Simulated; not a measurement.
# Run report: C, single-point calculation

System: C (P6/mmm, 2 atoms in the cell).
Method: DFT, PBE, plane waves, PAW, no spin polarisation.

The structure was made by a generator, so it may or may not be a known phase. Figures and captions count atoms from 1; the log counts them from 0 in places.

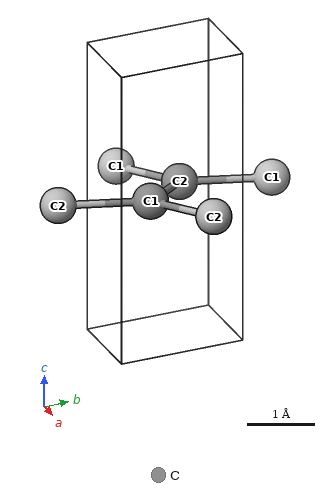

**Figure 1.** The structure (ball-and-stick view of the cell of the calculation, seen slightly off an axis; neighbours outside the cell are drawn fainter; atoms are numbered from 1 in the order of the input). An atom can appear more than once, as a periodic image.

Input
```yaml
crystal:
  lattice:
    - [2.4664965449, 0.0, 0.0]
    - [-1.2332482724, 2.1360486662, 0.0]
    - [0.0, 0.0, 4.4289214344]
  atoms:
    - { symbol: C, position: [0.6666666667, 0.3333333333, 0.5] }
    - { symbol: C, position: [0.3333333333, 0.6666666667, 0.5] }
basis:
  ecutwfc: "600 eV"
kpoints:
  mp_grid: { grid: [24, 24, 12] }
hamiltonian:
  xc: pbe
scf:
  occupations: { method: gaussian, width: 0.1 }
output:
  forces: true
  eigenvalues: true
  stress: true
```

Run on 1 thread of Arm Neoverse N1, 54 GiB of memory available, shared host.

Run as:
```bash
dft run input.yaml --threads 1 --pin off --max-ram 2560MiB --backend cpu --events-out ev --progress --plain --runs-dir out
```

Log
```
Engine: dft, aarch64-unknown-linux-gnu
Pseudopotentials: kind: paw
Pseudopotential: C, paw, valence charge 4, recommended cutoff 420 eV (normal), C.paw
Functional definition: PBE
  parameter kappa = 0.804
  parameter beta = 0.06672455060314922
  exchange = pbe_x(kappa = kappa, mu = beta*pi^2/3)
  correlation = pbe_c(beta = beta)
Crystal: 2 atoms, lattice volume = 23.334 Å³
Basis set: ecut = 600 eV, 761 PW (Γ), exchange–correlation on 40×40×72 points (8 copies of the dense FFT grid, shifted against one another)
Bands: 8, of which v1, the nominal top of the filled ones, is band 4 counted from 1 (3 counted from 0)
Symmetry: 24 space group operations
Space group: P6/mmm (ITA 191), of the structure as read, at distance tolerance 2.9e-5 Å
k-points: 427 of 6912
Non-local potential: C, projectors of the file, l = 0: 2, l = 1: 2, l = 2: 1
PAW form: soft (Blöchl's): semilocal exchange-correlation on the pseudo side does not see the compensation charge
PAW one-centre angular grid: C, 110 points (default); XC on 64 Gauss nodes
Initial density: superposition of atomic densities (neutral atoms: chi_scale 0, normalization atom), corrected by the library's trained network
Initial wavefunctions: pseudopotential atomic-orbital guess
Functional: x = pbe(κ = 0.804, μ = 0.2195149727645171), c = pbe(β = 0.06672455060314922)
SCF iter   1: F=—  HF=-501.893227 eV  |F-HF|=—  |Δ(HF+E_count)|=         —  Δρ=3.99e-3  dr2=4.21e-3  ethr=1.77e-3  ⟨swp⟩=4.8  Hψ=22894  notcnv=0
preconditioner: auto → none  [metal: Δε(μ)=0.048 eV  Ē_g=17.841 eV  σ=0.100 eV  W_gap=0.25  n_scr=2 (ndim 8)  ℏωp=21.7 eV  f_vac=0.265  D(μ)=0.05/eV (n_scr^D=0)  sad-step TF]
SCF iter   2: F=—  HF=-501.893568 eV  |F-HF|=—  |Δ(HF+E_count)|=   3.40e-4  Δρ=2.48e-3  dr2=2.22e-3  ethr=5.26e-5  ⟨swp⟩=2.0  Hψ=7363  notcnv=0
SCF iter   3: F=—  HF=-501.893520 eV  |F-HF|=—  |Δ(HF+E_count)|=   4.80e-5  Δρ=3.92e-4  dr2=4.94e-5  ethr=2.78e-5  ⟨swp⟩=2.5  Hψ=6175  notcnv=0
SCF iter   4: F=—  HF=-501.893527 eV  |F-HF|=—  |Δ(HF+E_count)|=   7.38e-6  Δρ=1.58e-4  dr2=2.23e-6  ethr=6.17e-7  ⟨swp⟩=1.9  Hψ=3894  notcnv=0
iter 5 did not close the SCF: its close was put off for the readings that it lacked (scf_convergence_deferred on its scf_iter line)
SCF iter   5: F=-501.893527 eV  HF=-501.893527 eV  |F-HF|=1.64e-8  |Δ(HF+E_count)|=   7.38e-8  Δρ=2.01e-5  dr2=2.72e-8  ethr=2.79e-8  ⟨swp⟩=2.6  Hψ=4988  notcnv=0
SCF iter   6: F=-501.893527 eV  HF=-501.893527 eV  |F-HF|=3.96e-10  |Δ(HF+E_count)|=   2.19e-8  Δρ=2.46e-6  dr2=8.38e-10  ethr=3.41e-10  ⟨swp⟩=3.0  Hψ=13658  notcnv=0
the search or the solves at the SCF's close seem to have found levels that the self-consistency loop had missed (the run counts 1). By its estimate they hold under 1e-12 electrons; where the run keeps them, the occupations were computed again with them
SCF 1 converged in 6 iterations: F = -501.893527 eV  dr2 = 8.38e-10
  greatest PAW one-centre occupation: 0.672 electrons in one spin orbital (limit 2), on the C atom at site 1 (counted from 0), in its partial waves of l = 0
SCF converged after 6 iterations
Free energy (F): -501.893527 eV
Harris-Foulkes:  -501.893527 eV  (|F-HF|=3.96e-10)
Internal energy: -501.893269 eV  (E = F + TS)
E sigma→0 (E₀):  -501.893398 eV
Entropy (-TS):   -0.000258 eV (-0.129 meV/atom)
Fermi energy:    4.274040 eV
--- Per-component energies (eV) ---
  E_band       = -38.973213
  E_kinetic    = 181.554564
  E_local      = -480.154945  (includes V_loc(G=0)·N_el)
  E_nonlocal   = 54.646377
  E_hartree    = 168.659271
  E_xc         = -95.904491
  E_vxc        = -118.719045  (∫ρ·V_xc dr)
  E_paw        = -198.699541  (= ΣΔE_a)
  E_vpaw       = -13.619163  (= ΣTr[D̂ρ^β])
  E_aug_tail   = 0.000003  (compensation charges beyond the density's cutoff)
  E_ewald      = -131.994508
  E_smearing   = -0.000258  (= −TS)
  E_closure    = 0.000000  (closes the sum)
  Σ components = -501.893527   (vs F -501.893527, Δ=0.00e0)
--- Forces (eV/Å), atoms counted from 1 ---
  atom   1  C     -0.00000000    -0.00000000     0.00000000
  atom   2  C      0.00000000     0.00000000     0.00000000
  max |Σ_I F_I| component: 2.22e-16 eV/Å
--- Stress (GPa, compression-positive) ---
       -0.013222      -0.000000       0.000000
       -0.000000      -0.013222       0.000000
        0.000000       0.000000       0.039725
  P = ⅓ Tr σ = 0.0044 GPa (0.044 kbar)
--- Band table (eV; the first three rows and the last of 427) ---
  k-point 0: bands = ["-15.2531", "-3.1523", "1.2261", "1.2261", "7.2656", "12.5918", "12.5918", "15.6900"]
  k-point 1: bands = ["-15.2515", "-3.1790", "1.2261", "1.2261", "7.3991", "12.5923", "12.5923", "15.6879"]
  k-point 2: bands = ["-15.2471", "-3.2504", "1.2264", "1.2264", "7.7865", "12.5934", "12.5934", "15.6821"]
  k-point 426: bands = ["-8.3209", "-8.3209", "-6.2837", "4.1776", "4.1776", "14.1645", "18.3356", "18.3356"]
```

Summary

- outcome: converged
- space group (tolerance 0.01 Å): P6/mmm (191)
- electrons treated: 8
- free energy: −501.8935 eV
- Fermi energy: 4.274 eV
- gap on the k-point mesh: none (metallic)
- pressure: 0.00 GPa
- largest force (length of the vector): under 0.001 eV/Å
- wall time: 17 s
- peak memory: 0.4 GiB

Remarks

Settings chosen away from the usual ones: basis.ecutwfc set to 600 eV (from 420).
